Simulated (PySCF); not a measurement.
## Excited-state calculation of C3H6F2OS

- system: C3H6F2OS, SMILES CSCOC(F)F
- method: TDA PBE0/def2-SVPD, vertical, gas phase, core orbitals frozen in the response (PySCF 2.14.0)

The geometry comes from this level: GFN2-xTB. It belongs to a series of runs on one base structure; here: PBE0/def2-SVPD; 1 states, TDA; aux def2-universal-jkfit; damp 0.1.

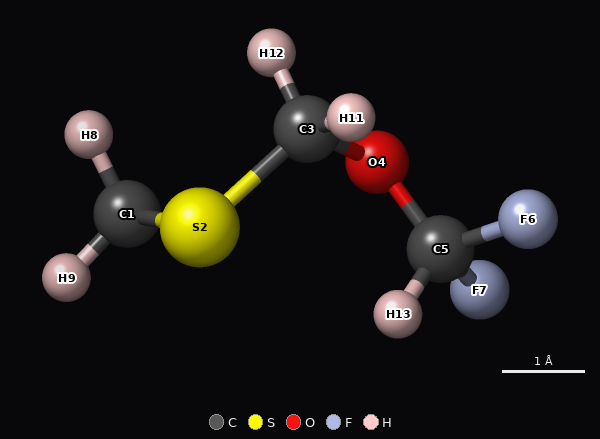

The structure (ball-and-stick view, seen at a tilt; atoms are numbered from 1 in the order of the input). Bond lengths as drawn: C–F 1.34 to 1.36 Å, C–H 1.08 to 1.11 Å, C–O 1.35 to 1.41 Å and C–S 1.82 Å.

**The input**
```
{"job": {"kind": "uv", "xc": "PBE0", "basis": "def2-SVPD", "nstates": 1, "ntriplets": 2, "tda": true, "scf": {"aux": "def2-universal-jkfit", "damp": 0.1}}, "charge": 0, "multiplicity": 1}
C      1.966148     0.753879     0.122434
S      0.516875     0.466238     1.176789
C     -0.159753    -0.982614     0.307879
O     -0.613394    -0.665259    -0.987771
C     -1.717808     0.117390    -1.027736
F     -2.844000    -0.611272    -0.815069
F     -1.827704     0.632668    -2.256497
H      2.678570    -0.053897     0.263127
H      2.400308     1.697114     0.434951
H      1.642112     0.812103    -0.912206
H     -0.961763    -1.385107     0.932414
H      0.628819    -1.721900     0.170548
H     -1.712799     0.941143    -0.287840
```

The first line tells a small driver script what to run in PySCF; the rest is the geometry in Å.

Machine: 1 CPU thread, shared host.

Command:
```bash
OMP_NUM_THREADS=1 python <driver script> task.json out
```

**Log**
```
damping 0.10 in the first 6 cycles
final grid: 112024 points
cycle   1  E = -789.9790509764  dE =  8.940e-01  |g| = 7.911e-01  |ddm| = 4.450e+00
cycle   2  E = -789.9486378539  dE =  3.041e-02  |g| = 9.192e-01  |ddm| = 1.602e+00
cycle   3  E = -789.9114072044  dE =  3.723e-02  |g| = 1.026e+00  |ddm| = 1.706e+00
cycle   4  E = -789.8255013894  dE =  8.591e-02  |g| = 1.250e+00  |ddm| = 1.997e+00
cycle   5  E = -789.7493752548  dE =  7.613e-02  |g| = 1.408e+00  |ddm| = 2.315e+00
cycle   6  E = -789.2841678938  dE =  4.652e-01  |g| = 2.139e+00  |ddm| = 3.201e+00
cycle   7  E = -788.7213052521  dE =  5.629e-01  |g| = 2.765e+00  |ddm| = 4.243e+00
cycle   8  E = -790.0886246274  dE = -1.367e+00  |g| = 1.300e-01  |ddm| = 2.356e+00
cycle   9  E = -790.0889222145  dE = -2.976e-04  |g| = 1.230e-01  |ddm| = 2.688e-01
cycle  10  E = -790.0920439086  dE = -3.122e-03  |g| = 1.531e-02  |ddm| = 1.318e-01
cycle  11  E = -790.0920803480  dE = -3.644e-05  |g| = 5.862e-03  |ddm| = 1.873e-02
cycle  12  E = -790.0920872592  dE = -6.911e-06  |g| = 1.199e-03  |ddm| = 7.540e-03
cycle  13  E = -790.0920875726  dE = -3.134e-07  |g| = 4.104e-04  |ddm| = 1.992e-03
cycle  14  E = -790.0920876126  dE = -3.997e-08  |g| = 6.853e-05  |ddm| = 6.121e-04
cycle  15  E = -790.0920876136  dE = -9.920e-10  |g| = 2.932e-05  |ddm| = 1.393e-04
converged SCF energy = -790.0920876136

Static polarisability (au): isotropic 65.132, principal 57.997 62.014 75.386

Singlet excitations
state   eV       nm        f      main configurations
  1   5.7520    215.5   0.00082   H->L 0.94

Triplet excitations (Tamm-Dancoff, eV): 5.2475 5.9996
```

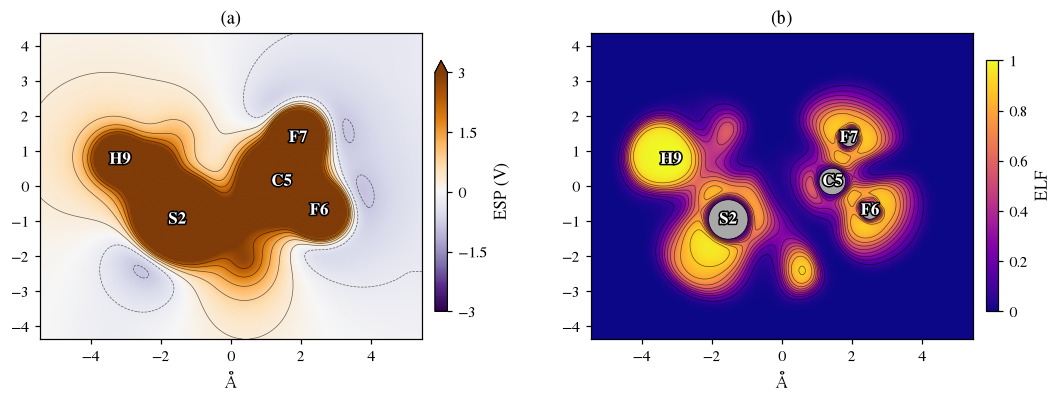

(a) molecular electrostatic potential; (b) electron localisation function on the plane of atoms F6, C5 and F7. Grey discs, where drawn, cover atomic cores. Atoms in the plane: S, C, F and H. C–F (1.34 Å): the ELF peaks at about 0.85 between the atoms, which marks a shared but strongly polarised pair.

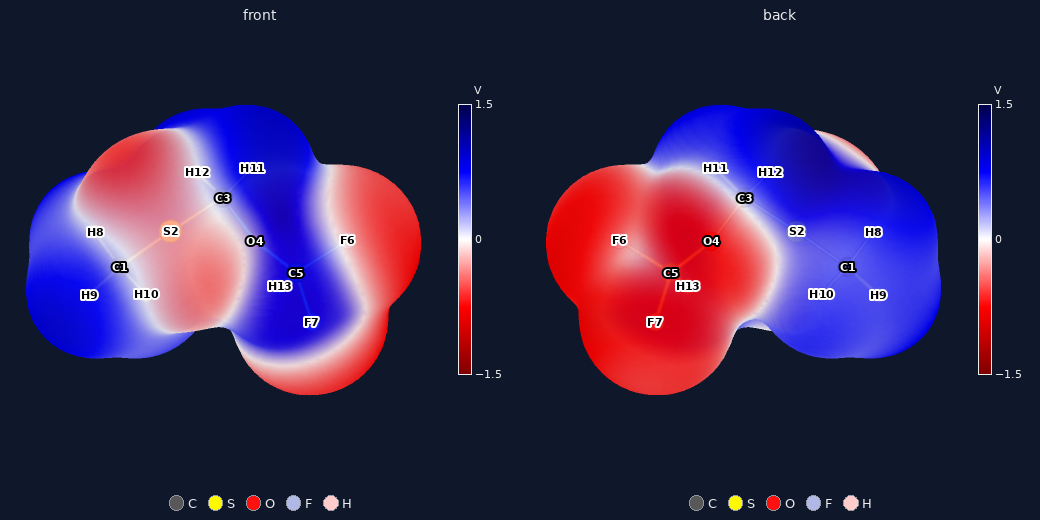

The molecular electrostatic potential painted on the density surface at 0.001 e/bohr³, seen face on and from behind; the colour scale runs from red (negative) to blue (positive). Its dipole moment is 2.62 D.

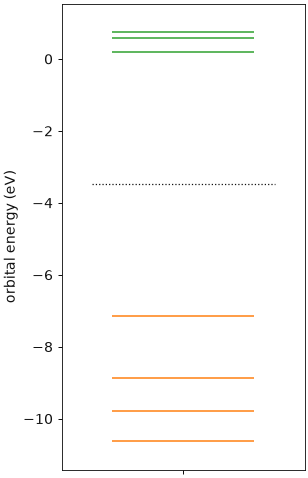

Orbital energies near the frontier; the dotted line parts filled from empty levels, and levels within 0.02 eV of each other stand side by side. Highest filled −7.14 eV, lowest empty 0.20 eV, 7.34 eV apart.

**Summary**

```csv
quantity,value
outcome,converged
total energy,−790.092088 hartree
HOMO,−7.14 eV
LUMO,0.20 eV
dipole moment,2.62 D
mean polarisability,65.13 a.u.
lowest singlet excitation,5.75 eV
wall time,30 s
peak memory,0.81 GiB
```

Settings chosen away from the usual ones: PBE0/def2-SVPD; 1 states, TDA; aux def2-universal-jkfit; damp 0.1.

Hardware: one thread of Arm Neoverse V1. The machine was shared with other jobs.
